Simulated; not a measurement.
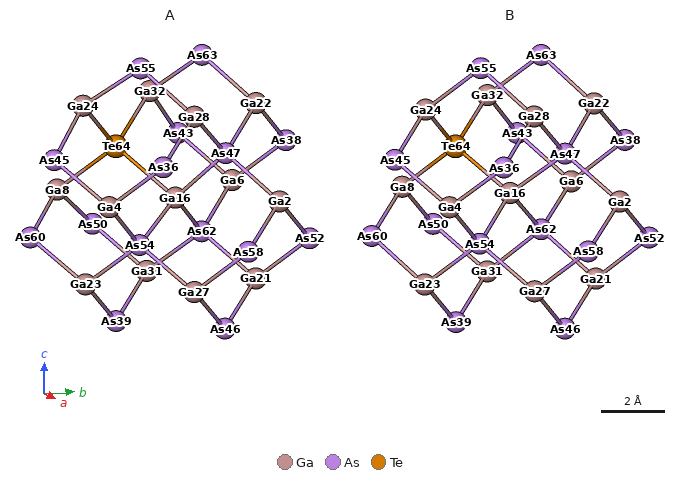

Two geometries of a defect cell of composition Ga32As31Te (cell charge +2), drawn at one scale. One is the start of a relaxation, the other its converged end. The picture is a ball-and-stick view of the atoms within 5.0 Å of the atom that moves most (axes of the cell of the calculation (origin shifted)), seen slightly off an axis.

Method: DFT, PBEsol, PAW, plane waves. (plane-wave cutoff 420 eV; k-point mesh 1 × 1 × 1; mesh shifted by (0.25, 0.25, 0.25); collinear spin; atoms relaxed in a fixed cell; force threshold 0.03 eV/Å; at most 80 steps)

> Which geometry has the lower energy?

Structure A is the relaxed one. After 4 geometry steps the energy has fallen by 1.299 eV per cell of the calculation. The largest force component goes from 1.7 to 0.0043 eV/Å. The atom that moves furthest is Ga16 (0.25 Å along [1 1 −1]). Largest moves by element: Ga 0.25 Å, As 0.07 Å, Te 0.02 Å. The cell stays as it was. Among the contacts that change: Ga16–Te64 2.428 → 2.672 Å, Ga8–Te64 2.443 → 2.655 Å, Ga32–Te64 2.496 → 2.668 Å, Ga24–As55 2.493 → 2.422 Å. Bond angles that change, for instance: Ga2–As47–Ga16 109.7° → 104.1°, As62–Ga16–Te64 110.2° → 104.6°, As47–Ga16–As54 108.4° → 114.0°. Cost: 10 s on 1 × NVIDIA GB200 with 8 threads of Arm Neoverse-V2, peak memory 2.2 GiB.

Limits of the set-up: the cell is charged, on a uniform background, and energies carry no finite-size correction.
